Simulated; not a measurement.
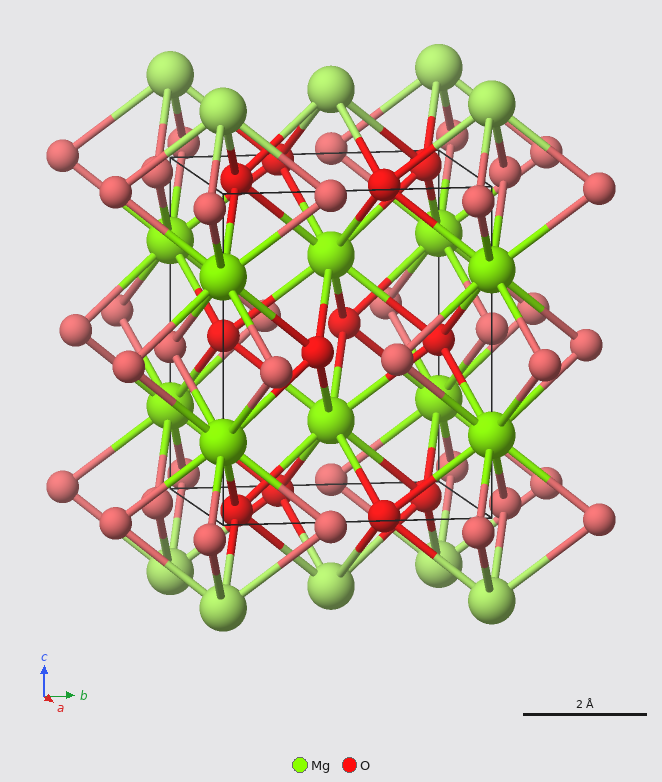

*The starting structure (ball-and-stick view of the cell 2 times as large as that of the calculation, set on its symmetry axes, seen slightly off an axis; neighbours outside the cell are drawn fainter).*

Geometry relaxation of MgO2 (part 1 of 4)

- system: MgO2 (I4/mcm, 6 atoms in the cell)
- method: DFT, PBE, plane waves, PAW, no spin polarisation

The structure was built on a prototype by a generator; it need not be a known phase. The run did not end well.

### Input
```yaml
crystal:
  lattice:
    - [-2.2269650874, 2.2269650874, 2.7185828594]
    - [2.2269650874, -2.2269650874, 2.7185828594]
    - [2.2269650874, 2.2269650874, -2.7185828594]
  atoms:
    - { symbol: Mg, position: [0.25, 0.25, 0.0] }
    - { symbol: Mg, position: [0.75, 0.75, 0.0] }
    - { symbol: O, position: [0.1240109063, 0.6240109063, 0.7480218127] }
    - { symbol: O, position: [0.6240109063, 0.8759890937, 0.5] }
    - { symbol: O, position: [0.8759890937, 0.3759890937, 0.2519781873] }
    - { symbol: O, position: [0.3759890937, 0.1240109063, 0.5] }
basis:
  ecutwfc: 240.0
kpoints:
  mp_grid: { grid: [8, 8, 8] }
hamiltonian:
  xc: pbe
scf:
  occupations: { method: fixed }
output:
  forces: true
  stress: true
  eigenvalues: true
relax:
  adjacent_minimum: "off"
  f_tol: 0.001
  max_steps: 60
  cell: { stress_tol: 0.01 }
```

Launched with:
```bash
dft run input.yaml --threads 1 --pin off --max-ram 2560MiB --backend cpu --events-out ev --progress --plain --runs-dir out
```

### What the program printed
```
Warning: basis.ecutwfc = 240 eV is below the records' recommended 420 eV, and the density's cutoff is lower with it unless basis.ecutrho_ratio is high enough to keep the records' density cutoff: compare with a run at a higher cutoff
Engine: dft, x86_64-unknown-linux-gnu
Pseudopotentials: kind: paw
Pseudopotential: Mg, paw, valence charge 10, recommended cutoff 420 eV (normal), Mg.paw
Pseudopotential: O, paw, valence charge 6, recommended cutoff 420 eV (normal), O.paw
Functional definition: PBE
  parameter kappa = 0.804
  parameter beta = 0.06672455060314922
  exchange = pbe_x(kappa = kappa, mu = beta*pi^2/3)
  correlation = pbe_c(beta = beta)
Crystal: 6 atoms, lattice volume = 53.930 Å³
Basis set: ecut = 240 eV, 467 PW (Γ), exchange–correlation on 48×48×48 points (8 copies of the dense FFT grid, shifted against one another)
Bands: 28, of which v1, the nominal top of the filled ones, is band 22 counted from 1 (21 counted from 0)
Symmetry: 16 space group operations
Space group: I4/mcm (ITA 140), of the structure as read, at distance tolerance 3.8e-5 Å
k-points: 59 of 512
Non-local potential: Mg, projectors of the file, l = 0: 3, l = 1: 2, l = 2: 1
Non-local potential: O, projectors of the file, l = 0: 2, l = 1: 2, l = 2: 1
PAW form: soft (Blöchl's): semilocal exchange-correlation on the pseudo side does not see the compensation charge
PAW one-centre angular grid: Mg, 110 points (default); XC on 64 Gauss nodes
PAW one-centre angular grid: O, 110 points (default); XC on 64 Gauss nodes
Initial density: superposition of atomic densities (neutral atoms: chi_scale 0, normalization atom), corrected by the library's trained network
Initial wavefunctions: pseudopotential atomic-orbital guess
Functional: x = pbe(κ = 0.804, μ = 0.2195149727645171), c = pbe(β = 0.06672455060314922)
SCF iter   1: F=—  HF=-6106.600035 eV  |F-HF|=—  |Δ(HF+E_count)|=         —  Δρ=7.54e-2  dr2=1.03e0  ethr=1.77e-3  ⟨swp⟩=4.0  Hψ=6329  notcnv=0  defer=232
preconditioner: auto → none  [insulator: Δε(μ)=1.996 eV  Ē_g=15.222 eV  n_scr=14 (ndim 8)  ℏωp=26.8 eV  f_vac=0.000  ε∞_Penn≈4.1]
SCF iter   2: F=—  HF=-6106.300932 eV  |F-HF|=—  |Δ(HF+E_count)|=   2.99e-1  Δρ=2.45e-2  dr2=1.30e-1  ethr=1.77e-3  ⟨swp⟩=2.0  Hψ=3068  notcnv=0  defer=236
SCF iter   3: F=—  HF=-6106.296696 eV  |F-HF|=—  |Δ(HF+E_count)|=   4.24e-3  Δρ=1.28e-2  dr2=1.58e-2  ethr=2.96e-4  ⟨swp⟩=2.0  Hψ=2242  notcnv=0  defer=236
SCF iter   4: F=—  HF=-6106.303935 eV  |F-HF|=—  |Δ(HF+E_count)|=   7.24e-3  Δρ=3.58e-3  dr2=1.39e-3  ethr=3.59e-5  ⟨swp⟩=2.9  Hψ=2466  notcnv=0  defer=236
SCF iter   5: F=—  HF=-6106.304587 eV  |F-HF|=—  |Δ(HF+E_count)|=   6.52e-4  Δρ=5.20e-4  dr2=2.55e-5  ethr=3.16e-6  ⟨swp⟩=2.0  Hψ=2263  notcnv=0  defer=236
SCF iter   6: F=—  HF=-6106.305048 eV  |F-HF|=—  |Δ(HF+E_count)|=   4.61e-4  Δρ=5.05e-5  dr2=4.73e-7  ethr=5.80e-8  ⟨swp⟩=2.0  Hψ=2534  notcnv=0  defer=98
SCF iter   7: F=-6106.305048 eV  HF=-6106.305048 eV  |F-HF|=8.23e-9  |Δ(HF+E_count)|=   4.71e-7  Δρ=4.95e-6  dr2=6.48e-9  ethr=2.27e-10  ⟨swp⟩=9.0  Hψ=7207  notcnv=0
SCF 1 converged in 7 iterations: F = -6106.305048 eV  dr2 = 6.48e-9
  greatest PAW one-centre occupation: 1.004 electrons in one spin orbital (limit 2), on the Mg atom at site 1 (counted from 0), in its partial waves of l = 1
relax step   1: F+E_penalty+E_count = -6106.30504808 eV  Δ(F+E_penalty+E_count) = +0.000e0 eV  max|allowed force component| = 1.683e-3 eV/Å  Δτ_max = 0.0000 Å  P = -0.019 GPa  Ω = 53.930 Å³  (7 SCF iters, dr2 threshold 1.00e-7 eV, accepted)
Crystal: 6 atoms, lattice volume = 53.816 Å³
Basis set: ecut = 240 eV, 471 PW (Γ), exchange–correlation on 48×48×48 points (8 copies of the dense FFT grid, shifted against one another)
Initial density: handed on by an earlier stage of this run
Initial wavefunctions: those handed on with the density
iter 1 solved again at ethr=1.72e-5 eV; its pass at ethr=3.10e-3 eV (dr2=7.59e-3 eV) is discarded
SCF iter   1: F=—  HF=-6106.202124 eV  |F-HF|=—  |Δ(HF+E_count)|=         —  Δρ=9.29e-3  dr2=7.75e-3  ethr=1.72e-5  ⟨swp⟩=2.0  Hψ=7618  notcnv=0  defer=236
preconditioner: auto → none  [insulator: Δε(μ)=2.036 eV  Ē_g=15.328 eV  n_scr=14 (ndim 8)  ℏωp=26.8 eV  f_vac=0.000  ε∞_Penn≈4.1]
SCF iter   2: F=—  HF=-6106.208414 eV  |F-HF|=—  |Δ(HF+E_count)|=   6.29e-3  Δρ=4.54e-3  dr2=1.46e-3  ethr=1.72e-5  ⟨swp⟩=2.1  Hψ=2188  notcnv=0  defer=236
SCF iter   3: F=—  HF=-6106.210894 eV  |F-HF|=—  |Δ(HF+E_count)|=   2.48e-3  Δρ=9.80e-4  dr2=2.79e-4  ethr=3.32e-6  ⟨swp⟩=2.0  Hψ=2246  notcnv=0  defer=236
SCF iter   4: F=—  HF=-6106.211318 eV  |F-HF|=—  |Δ(HF+E_count)|=   4.24e-4  Δρ=1.27e-4  dr2=3.64e-6  ethr=6.35e-7  ⟨swp⟩=2.0  Hψ=2371  notcnv=0  defer=228
SCF iter   5: F=-6106.211319 eV  HF=-6106.211319 eV  |F-HF|=8.32e-8  |Δ(HF+E_count)|=   9.99e-7  Δρ=3.06e-5  dr2=1.53e-7  ethr=1.36e-9  ⟨swp⟩=8.6  Hψ=7891  notcnv=0
SCF 2 converged in 5 iterations: F = -6106.211319 eV  dr2 = 1.53e-7
  greatest PAW one-centre occupation: 1.005 electrons in one spin orbital (limit 2), on the Mg atom at site 1 (counted from 0), in its partial waves of l = 1
relax step   2: F+E_penalty+E_count = -6106.21131885 eV  Δ(F+E_penalty+E_count) = +9.373e-2 eV  max|allowed force component| = 3.021e-1 eV/Å  Δτ_max = 0.0135 Å  P = +0.718 GPa  Ω = 53.816 Å³  energy of the carried Pulay correction = +9.069e-2 eV  (5 SCF iters, dr2 threshold 6.00e-7 eV, rejected (line search))
[... from here on the SCF iterations and repeated set-up lines of each step are left out, up to the last step ...]
SCF 3 converged in 9 iterations: F = -6106.338829 eV  dr2 = 9.14e-14
relax step   3: F+E_penalty+E_count = -6106.33882920 eV  Δ(F+E_penalty+E_count) = -3.378e-2 eV  max|allowed force component| = 5.637e-2 eV/Å  Δτ_max = 0.0031 Å  P = +0.209 GPa  Ω = 53.919 Å³  energy of the carried Pulay correction = +8.393e-3 eV  (9 SCF iters, accepted)
SCF 4 converged in 3 iterations: F = -6106.337077 eV  dr2 = 7.07e-8
relax step   4: F+E_penalty+E_count = -6106.33707737 eV  Δ(F+E_penalty+E_count) = +1.752e-3 eV  max|allowed force component| = 4.700e-2 eV/Å  Δτ_max = 0.0002 Å  P = +0.186 GPa  Ω = 53.922 Å³  energy of the carried Pulay correction = +6.549e-3 eV  (3 SCF iters, dr2 threshold 3.28e-7 eV, accepted)
SCF 5 converged in 4 iterations: F = -6106.321134 eV  dr2 = 3.81e-8
relax step   5: F+E_penalty+E_count = -6106.32113401 eV  Δ(F+E_penalty+E_count) = +1.594e-2 eV  max|allowed force component| = 6.006e-4 eV/Å  Δτ_max = 0.0013 Å  P = -0.035 GPa  Ω = 53.942 Å³  energy of the carried Pulay correction = -9.584e-3 eV  (4 SCF iters, dr2 threshold 1.76e-7 eV, accepted)
SCF 6 converged in 4 iterations: F = -6106.323473 eV  dr2 = 5.82e-10
relax step   6: F+E_penalty+E_count = -6106.32347290 eV  Δ(F+E_penalty+E_count) = -2.339e-3 eV  max|allowed force component| = 2.307e-4 eV/Å  Δτ_max = 0.0000 Å  P = -0.003 GPa  Ω = 53.939 Å³  energy of the carried Pulay correction = -7.246e-3 eV  (4 SCF iters, dr2 threshold 3.35e-9 eV, accepted)
SCF 7 converged in 8 iterations: F = -6106.363030 eV  dr2 = 7.51e-14
relax step   7: F+E_penalty+E_count = -6106.36302997 eV  Δ(F+E_penalty+E_count) = -3.956e-2 eV  max|allowed force component| = 7.087e-2 eV/Å  Δτ_max = 0.0000 Å  P = -1.290 GPa  Ω = 53.939 Å³  stress off target by 3.44e0 GPa  SCF on the basis re-selected at this cell (its energy is not comparable with the rows above)  (8 SCF iters)
SCF 8 converged in 4 iterations: F = -6106.442261 eV  dr2 = 3.97e-7
relax step   8: F+E_penalty+E_count = -6106.44226121 eV  Δ(F+E_penalty+E_count) = -7.923e-2 eV  max|allowed force component| = 2.086e-5 eV/Å  Δτ_max = 0.0013 Å  P = -0.057 GPa  Ω = 53.817 Å³  energy of the carried Pulay correction = +7.318e-2 eV  (4 SCF iters, dr2 threshold 6.00e-7 eV, accepted)
SCF 9 converged in 4 iterations: F = -6106.446136 eV  dr2 = 1.26e-9
relax step   9: F+E_penalty+E_count = -6106.44613597 eV  Δ(F+E_penalty+E_count) = -3.875e-3 eV  max|allowed force component| = 4.636e-4 eV/Å  Δτ_max = 0.0000 Å  P = -0.005 GPa  Ω = 53.811 Å³  energy of the carried Pulay correction = +7.705e-2 eV  (4 SCF iters, dr2 threshold 1.93e-8 eV, accepted)
SCF 10 converged in 7 iterations: F = -6106.316160 eV  dr2 = 8.01e-13
relax step  10: F+E_penalty+E_count = -6106.31615987 eV  Δ(F+E_penalty+E_count) = +1.300e-1 eV  max|allowed force component| = 4.747e-2 eV/Å  Δτ_max = 0.0000 Å  P = -0.028 GPa  Ω = 53.811 Å³  stress off target by 1.92e0 GPa  SCF on the basis re-selected at this cell (its energy is not comparable with the rows above)  (7 SCF iters)
SCF 11 converged in 4 iterations: F = -6106.295380 eV  dr2 = 1.91e-8
relax step  11: F+E_penalty+E_count = -6106.29538012 eV  Δ(F+E_penalty+E_count) = +2.078e-2 eV  max|allowed force component| = 1.454e-2 eV/Å  Δτ_max = 0.0022 Å  P = -0.195 GPa  Ω = 53.823 Å³  energy of the carried Pulay correction = -2.207e-2 eV  (4 SCF iters, dr2 threshold 6.00e-7 eV, accepted)
SCF 12 converged in 3 iterations: F = -6106.313443 eV  dr2 = 1.54e-7
relax step  12: F+E_penalty+E_count = -6106.31344266 eV  Δ(F+E_penalty+E_count) = -1.806e-2 eV  max|allowed force component| = 2.783e-3 eV/Å  Δτ_max = 0.0006 Å  P = +0.023 GPa  Ω = 53.803 Å³  energy of the carried Pulay correction = -4.076e-3 eV  (3 SCF iters, dr2 threshold 6.00e-7 eV, accepted)
SCF 13 converged in 4 iterations: F = -6106.311706 eV  dr2 = 2.58e-10
relax step  13: F+E_penalty+E_count = -6106.31170639 eV  Δ(F+E_penalty+E_count) = +1.736e-3 eV  max|allowed force component| = 2.386e-4 eV/Å  Δτ_max = 0.0001 Å  P = +0.002 GPa  Ω = 53.805 Å³  energy of the carried Pulay correction = -5.813e-3 eV  (4 SCF iters, dr2 threshold 2.38e-9 eV, accepted)
SCF 14 converged in 7 iterations: F = -6106.331505 eV  dr2 = 1.29e-13
relax step  14: F+E_penalty+E_count = -6106.33150453 eV  Δ(F+E_penalty+E_count) = -1.980e-2 eV  max|allowed force component| = 8.723e-3 eV/Å  Δτ_max = 0.0000 Å  P = -0.016 GPa  Ω = 53.805 Å³  stress off target by 1.28e0 GPa  SCF on the basis re-selected at this cell (its energy is not comparable with the rows above)  (7 SCF iters)
SCF 15 converged in 3 iterations: F = -6106.330198 eV  dr2 = 7.07e-8
relax step  15: F+E_penalty+E_count = -6106.33019804 eV  Δ(F+E_penalty+E_count) = +1.306e-3 eV  max|allowed force component| = 1.863e-4 eV/Å  Δτ_max = 0.0005 Å  P = +0.026 GPa  Ω = 53.799 Å³  energy of the carried Pulay correction = -1.806e-3 eV  (3 SCF iters, dr2 threshold 6.00e-7 eV, accepted)
SCF 16 converged in 4 iterations: F = -6106.328404 eV  dr2 = 8.13e-10
relax step  16: F+E_penalty+E_count = -6106.32840375 eV  Δ(F+E_penalty+E_count) = +1.794e-3 eV  max|allowed force component| = 2.665e-5 eV/Å  Δτ_max = 0.0000 Å  P = +0.007 GPa  Ω = 53.801 Å³  energy of the carried Pulay correction = -3.601e-3 eV  (4 SCF iters, dr2 threshold 2.85e-9 eV, accepted)
SCF 17 converged in 7 iterations: F = -6106.338278 eV  dr2 = 1.32e-13
relax step  17: F+E_penalty+E_count = -6106.33827799 eV  Δ(F+E_penalty+E_count) = -9.874e-3 eV  max|allowed force component| = 1.395e-2 eV/Å  Δτ_max = 0.0000 Å  P = +0.071 GPa  Ω = 53.801 Å³  stress off target by 7.26e-1 GPa  SCF on the basis re-selected at this cell (its energy is not comparable with the rows above)  (7 SCF iters)
SCF 18 converged in 3 iterations: F = -6106.329740 eV  dr2 = 4.52e-7
relax step  18: F+E_penalty+E_count = -6106.32974001 eV  Δ(F+E_penalty+E_count) = +8.538e-3 eV  max|allowed force component| = 3.121e-4 eV/Å  Δτ_max = 0.0005 Å  P = -0.003 GPa  Ω = 53.807 Å³  energy of the carried Pulay correction = -8.687e-3 eV  (3 SCF iters, dr2 threshold 6.00e-7 eV, accepted)
SCF 19 converged in 7 iterations: F = -6106.323201 eV  dr2 = 8.71e-14
relax step  19: F+E_penalty+E_count = -6106.32320061 eV  Δ(F+E_penalty+E_count) = +6.539e-3 eV  max|allowed force component| = 6.116e-3 eV/Å  Δτ_max = 0.0000 Å  P = +0.164 GPa  Ω = 53.807 Å³  stress off target by 5.19e-1 GPa  SCF on the basis re-selected at this cell (its energy is not comparable with the rows above)  (7 SCF iters)
SCF 20 converged in 3 iterations: F = -6106.307371 eV  dr2 = 1.00e-7
relax step  20: F+E_penalty+E_count = -6106.30737060 eV  Δ(F+E_penalty+E_count) = +1.583e-2 eV  max|allowed force component| = 4.260e-4 eV/Å  Δτ_max = 0.0002 Å  P = -0.026 GPa  Ω = 53.825 Å³  energy of the carried Pulay correction = -1.588e-2 eV  (3 SCF iters, dr2 threshold 6.00e-7 eV, accepted)
SCF 21 converged in 4 iterations: F = -6106.309599 eV  dr2 = 9.10e-10
relax step  21: F+E_penalty+E_count = -6106.30959941 eV  Δ(F+E_penalty+E_count) = -2.229e-3 eV  max|allowed force component| = 3.964e-5 eV/Å  Δτ_max = 0.0000 Å  P = +0.002 GPa  Ω = 53.822 Å³  energy of the carried Pulay correction = -1.365e-2 eV  (4 SCF iters, dr2 threshold 2.02e-9 eV, accepted)
SCF 22 converged in 6 iterations: F = -6106.314323 eV  dr2 = 6.38e-13
relax step  22: F+E_penalty+E_count = -6106.31432349 eV  Δ(F+E_penalty+E_count) = -4.724e-3 eV  max|allowed force component| = 4.479e-6 eV/Å  Δτ_max = 0.0000 Å  P = +0.164 GPa  Ω = 53.822 Å³  stress off target by 4.64e-1 GPa  SCF on the basis re-selected at this cell (its energy is not comparable with the rows above)  (6 SCF iters)
SCF 23 converged in 3 iterations: F = -6106.301289 eV  dr2 = 5.98e-8
relax step  23: F+E_penalty+E_count = -6106.30128897 eV  Δ(F+E_penalty+E_count) = +1.303e-2 eV  max|allowed force component| = 6.143e-4 eV/Å  Δτ_max = 0.0001 Å  P = +0.009 GPa  Ω = 53.837 Å³  energy of the carried Pulay correction = -1.307e-2 eV  (3 SCF iters, dr2 threshold 5.38e-7 eV, accepted)
SCF 24 converged in 6 iterations: F = -6106.300520 eV  dr2 = 2.92e-10
relax step  24: F+E_penalty+E_count = -6106.30052026 eV  Δ(F+E_penalty+E_count) = +7.687e-4 eV  max|allowed force component| = 2.595e-4 eV/Å  Δτ_max = 0.0000 Å  P = -0.003 GPa  Ω = 53.838 Å³  energy of the carried Pulay correction = -1.384e-2 eV  (6 SCF iters, dr2 threshold 8.04e-10 eV, accepted)
SCF 25 converged in 6 iterations: F = -6106.302985 eV  dr2 = 1.45e-13
relax step  25: F+E_penalty+E_count = -6106.30298461 eV  Δ(F+E_penalty+E_count) = -2.464e-3 eV  max|allowed force component| = 1.309e-4 eV/Å  Δτ_max = 0.0000 Å  P = +0.194 GPa  Ω = 53.838 Å³  stress off target by 4.35e-1 GPa  SCF on the basis re-selected at this cell (its energy is not comparable with the rows above)  (6 SCF iters)
SCF 26 converged in 3 iterations: F = -6106.287627 eV  dr2 = 5.92e-8
relax step  26: F+E_penalty+E_count = -6106.28762744 eV  Δ(F+E_penalty+E_count) = +1.536e-2 eV  max|allowed force component| = 1.182e-3 eV/Å  Δτ_max = 0.0000 Å  P = +0.005 GPa  Ω = 53.855 Å³  energy of the carried Pulay correction = -1.538e-2 eV  (3 SCF iters, dr2 threshold 4.73e-7 eV, accepted)
SCF 27 converged in 6 iterations: F = -6106.287137 eV  dr2 = 2.55e-11
relax step  27: F+E_penalty+E_count = -6106.28713699 eV  Δ(F+E_penalty+E_count) = +4.905e-4 eV  max|allowed force component| = 2.441e-4 eV/Å  Δτ_max = 0.0000 Å  P = -0.003 GPa  Ω = 53.856 Å³  energy of the carried Pulay correction = -1.588e-2 eV  (6 SCF iters, dr2 threshold 8.73e-11 eV, accepted)
SCF 28 converged in 7 iterations: F = -6106.315950 eV  dr2 = 3.38e-14
relax step  28: F+E_penalty+E_count = -6106.31594952 eV  Δ(F+E_penalty+E_count) = -2.881e-2 eV  max|allowed force component| = 1.034e-3 eV/Å  Δτ_max = 0.0000 Å  P = +0.112 GPa  Ω = 53.856 Å³  stress off target by 1.91e-1 GPa  SCF on the basis re-selected at this cell (its energy is not comparable with the rows above)  (7 SCF iters)
SCF 29 converged in 3 iterations: F = -6106.307295 eV  dr2 = 1.17e-8
relax step  29: F+E_penalty+E_count = -6106.30729460 eV  Δ(F+E_penalty+E_count) = +8.655e-3 eV  max|allowed force component| = 2.473e-4 eV/Å  Δτ_max = 0.0000 Å  P = +0.034 GPa  Ω = 53.866 Å³  energy of the carried Pulay correction = -8.661e-3 eV  (3 SCF iters, dr2 threshold 9.16e-8 eV, accepted)
SCF 30 converged in 4 iterations: F = -6106.304058 eV  dr2 = 1.82e-9
relax step  30: F+E_penalty+E_count = -6106.30405806 eV  Δ(F+E_penalty+E_count) = +3.237e-3 eV  max|allowed force component| = 1.096e-2 eV/Å  Δτ_max = 0.0003 Å  P = +0.001 GPa  Ω = 53.871 Å³  energy of the carried Pulay correction = -1.189e-2 eV  (4 SCF iters, dr2 threshold 3.00e-9 eV, rejected (line search))
SCF 31 converged in 6 iterations: F = -6106.303708 eV  dr2 = 1.37e-12
relax step  31: F+E_penalty+E_count = -6106.30370842 eV  Δ(F+E_penalty+E_count) = +3.586e-3 eV  max|allowed force component| = 2.973e-4 eV/Å  Δτ_max = 0.0000 Å  P = -0.001 GPa  Ω = 53.871 Å³  energy of the carried Pulay correction = -1.225e-2 eV  (6 SCF iters, accepted)
SCF 32 converged in 5 iterations: F = -6106.303655 eV  dr2 = 2.13e-11
relax step  32: F+E_penalty+E_count = -6106.30365530 eV  Δ(F+E_penalty+E_count) = +5.312e-5 eV  max|allowed force component| = 4.022e-5 eV/Å  Δτ_max = 0.0000 Å  P = -0.001 GPa  Ω = 53.871 Å³  energy of the carried Pulay correction = -1.230e-2 eV  (5 SCF iters, dr2 threshold 7.30e-10 eV, accepted)
SCF 33 converged in 7 iterations: F = -6106.309196 eV  dr2 = 1.08e-13
relax step  33: F+E_penalty+E_count = -6106.30919626 eV  Δ(F+E_penalty+E_count) = -5.541e-3 eV  max|allowed force component| = 1.174e-3 eV/Å  Δτ_max = 0.0000 Å  P = +0.110 GPa  Ω = 53.871 Å³  stress off target by 1.81e-1 GPa  SCF on the basis re-selected at this cell (its energy is not comparable with the rows above)  (7 SCF iters)
SCF 34 converged in 3 iterations: F = -6106.297220 eV  dr2 = 1.93e-8
relax step  34: F+E_penalty+E_count = -6106.29722025 eV  Δ(F+E_penalty+E_count) = +1.198e-2 eV  max|allowed force component| = 2.031e-4 eV/Å  Δτ_max = 0.0000 Å  P = +0.044 GPa  Ω = 53.886 Å³  energy of the carried Pulay correction = -1.198e-2 eV  (3 SCF iters, dr2 threshold 8.19e-8 eV, accepted)
SCF 35 converged in 4 iterations: F = -6106.292002 eV  dr2 = 4.40e-9
```

Cost: the PBE cell relaxation behind this (6 atoms in its input) lasted 2.5 min of wall time on one thread of AMD EPYC 7R43 (Zen 3), with a peak memory of 0.34 GiB. The host was shared, and the program was a development build.
